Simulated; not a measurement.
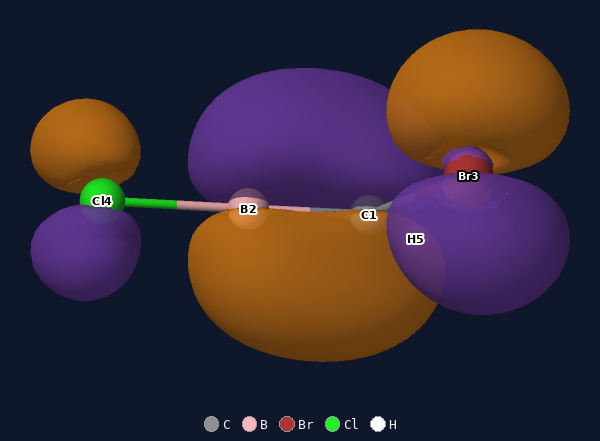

CHBBrCl (SMILES Cl/B=C/Br). The HOMO at ±0.1 Å⁻³ᐟ² (orange and purple are the two phases), seen from one side.

Geometry: PBE0-D3(BJ)/def2-SVP.

Method: isolated molecule in a Gaussian basis; Kohn-Sham density functional theory, functional PBE0.

```tsv
atom	x (Å)	y (Å)	z (Å)
C	3.3123	-0.5275	-0.4732
B	2.0237	-0.9753	-0.1934
Br	3.4805	0.8209	-1.7978
Cl	0.4567	-1.4984	0.1254
H	4.2494	-0.8561	-0.0234
```

**What is the character of this orbital?**

By Hirshfeld shares it lies mainly on C1 (about 35 %), Br3 (about 30 %), B2 (about 25 %) and Cl4 (about 10 %); it changes sign across the molecular plane (π type); π-bonding across C1–B2; π-antibonding (a node) across C1–Br3 and B2–Cl4. Its energy is −6.37 eV.

The run behind this (5 atoms in its input) took 11 s of wall time on one thread of Arm Neoverse V1. The host was shared, and the program was a development build.
